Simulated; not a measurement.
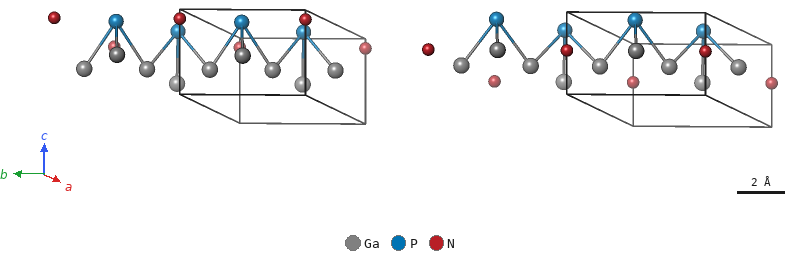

Two geometries of crystalline Ga3P2N (a generated structure, set up in P6mm) (coarse preliminary run), drawn at one scale. One is the start of a relaxation, the other its converged end. The picture is a ball-and-stick view of the cell of the calculation, repeated 1 × 2 × 1 with one cell outlined, seen from a free direction.

All numbers below come from DFT PBE, scalar-relativistic, plane waves, PAW. Set-up: plane-wave cutoff 420 eV; k-point mesh 6 × 6 × 4; occupations gaussian; smearing width 0.1 eV; collinear spin; cell and atoms relaxed; force threshold 0.04 eV/Å; at most 70 steps.

**Which geometry has the lower energy?**

The right one is the relaxed one. The atom that moves furthest relative to the cell is the N atom (1.32 Å along −c). By element the largest moves are N 1.32 Å, Ga 0.27 Å, P 0.26 Å. The volume changes by +17.6 %, with a = b 5.451 → 6.013 Å (+10.3 %), c 3.828 → 3.700 Å (−3.4 %). Some distances before and after: Ga–P 2.467 → 2.537 Å, Ga–P 2.489 → 2.537 Å. Bond angles that change, for instance: P–Ga–P 78.4° → 86.4°, P–Ga–P 101.2° → 93.6°, Ga–P–Ga 101.2° → 93.6°. The space group (tolerance 0.01 Å) goes from P6mm (No. 183) to P6/mmm (No. 191). After 9 accepted moves (11 points after the start) the energy has fallen by 230 meV per atom. The largest force component goes from 0.22 to 0.00036 eV/Å. The pressure goes from 11.30 to −0.01 GPa. At 2 points the geometry stayed and the basis and grid were re-selected for the new cell (energy shift of 6.7 meV per atom at most each time).

Limits of the set-up: the k-point mesh may be coarse for a cell with partly filled bands.

Timing: the PBE cell relaxation behind this (6 atoms in its input) took 6.9 min (wall time) on one thread of Intel Xeon at 2.5 GHz (Skylake/Cascade Lake), with a peak memory of 0.47 GiB. Launch command: `dft run input.yaml --threads 1 --pin off --max-ram 2560MiB --backend cpu --events-out ev --progress --plain --runs-dir out`. The host was shared with other jobs. The program was a development build.
